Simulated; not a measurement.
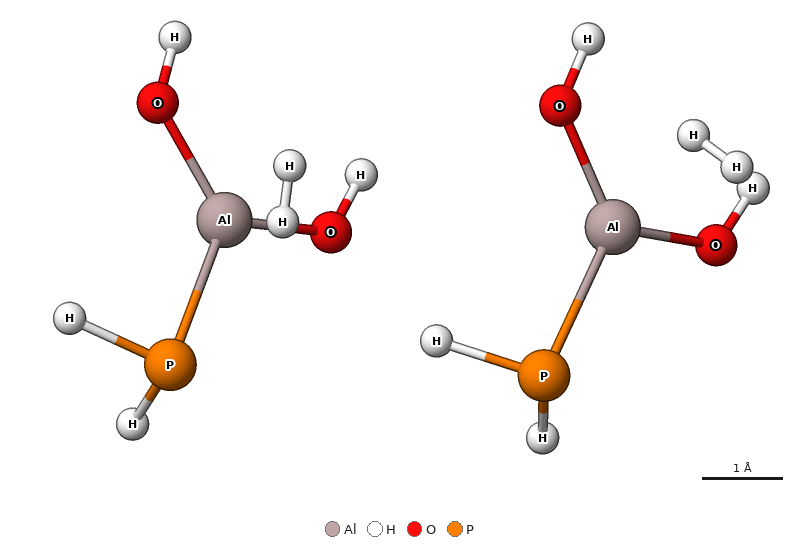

Two geometries of AlPH₆O₂, drawn at one scale. One is the start of a relaxation, the other its converged end. A ball-and-stick model, seen from a free direction.

Theory: RKS PBE0-D4/6-31G*. (no spin polarisation; force threshold 0.03 eV/Å; at most 50 steps)

Which of the two is the end point?

Answer. The right one is the relaxed one. The run was meant to prepare an end point of a later path (reaction) calculation, from a guessed geometry; whether the relaxed structure still is that end point isn't judged here. After 13 accepted moves (14 points after the start) the energy has fallen by 12.4 kJ/mol. Largest force component: 1.5 eV/Å at the start, 0.027 eV/Å at the end. The line search rejected the trial step at point 3 of the run, counted from 0. The largest move after the best rigid fit is that of an H atom, 1.01 Å. Largest moves by element: H 1.01 Å, P 0.37 Å, O 0.24 Å, Al 0.16 Å. Some distances before and after: H–H 0.711 → 0.746 Å, Al–P 2.289 → 2.310 Å. Among other motions, groups turn about Al–P by about 25°. Cost: 62 s on 1 thread of Arm Neoverse V1 (shared host), peak memory 0.16 GiB.

Limits of the set-up: the start holds two separate molecules, 2.6 Å apart at their closest, whose relative position is a soft coordinate.
